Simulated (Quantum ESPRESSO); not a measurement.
# Energy and gap at +3 % biaxial strain: honeycomb AlAs, 1 layer

**Set-up.** Quantum ESPRESSO 7.5 driven by ASE, PBE, GBRV ultrasoft, ESM (bc1); atomic heights clamped; cell area 14.255 Å² at zero strain.

```tsv
strain (%)	energy (meV a cell)	gap on the mesh (eV)
−3	80.07	2.148
−1.5	20.38	1.970
0	0.00	1.689
+1.5	13.68	1.405
```

**Question.** What are energy and gap at +3 %, and how stiff is the sheet?

**Worked estimate.** About zero, E'' = (20.38 + 13.68 − 2 × 0.00)/1.5² = 15.14 meV per %² and E' = (13.68 − 20.38)/3 = −2.23 meV per %. With E = A K ε², where K = (C11 + C22)/2 + C12 (C11 + C12 for a hexagonal sheet), K = 15.14 × 10/(2 × 14.255) × 16.02 = 85 N/m. The parabola gives E(+3 %) = 0.00 + 3 × (−2.23) + 4.5 × 15.14 = 61.4 meV. Continuing the last slope, the gap is 2 × 1.405 − 1.689 = 1.121 eV.

What the calculation gave: E = 56.7 meV and the gap 1.127 eV. The parabola misses by +4.7 meV, too high, since bonds soften under tension. The gap's line misses by −0.006 eV.

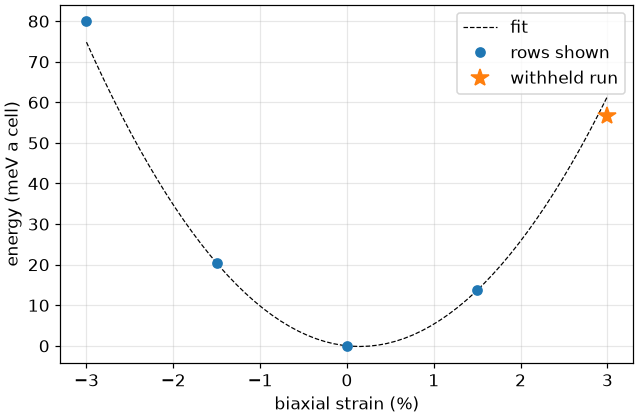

The rows shown, the fit and the withheld run.

Caveats: Clamped heights stiffen sheets with several planes. Semilocal gap, no spin-orbit coupling.

Measured cost: 76 s on 2 MPI ranks of Arm Neoverse V2, shared host (Quantum ESPRESSO, whole script of 5 runs, PBE, AlAs, k-mesh 12×12×1, cutoff 40 Ry).

[Logs are printed without paths, hosts, clocks, repeated set-up lines and the standing remarks that a program may print on its own settings, such as how far it seeks lower states.]
